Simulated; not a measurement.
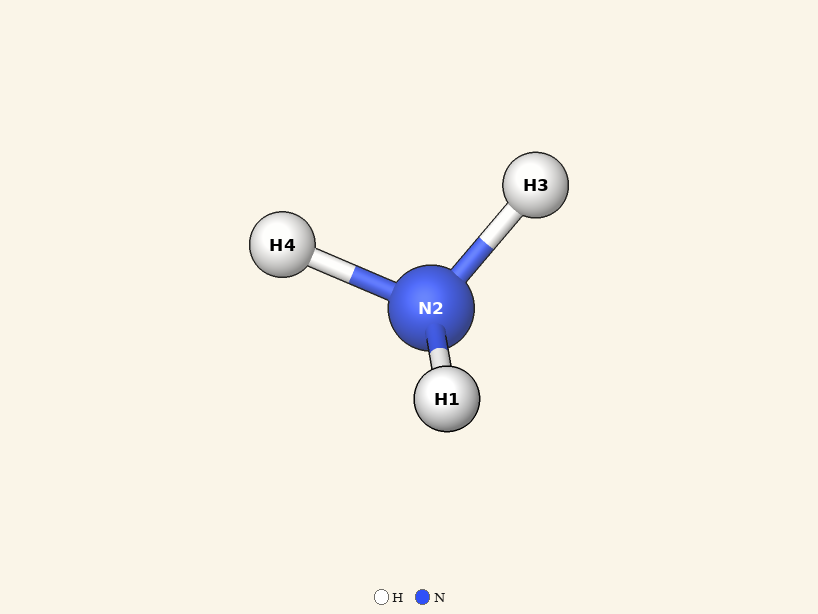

Numbered structure. The computed structure is the end point of a PBE0-D4/def2-TZVP optimisation.

Give the bond lengths.

```csv
bond,length (Å)
H1–N2,1.013
N2–H3,1.013
N2–H4,1.013
```

Timing: the PBE0-D4/def2-TZVP relaxation behind this (4 atoms in its input) took 0.75 s of wall time on 2 threads of Intel Xeon 6975P-C. The host was shared with other jobs. The program was a development build.
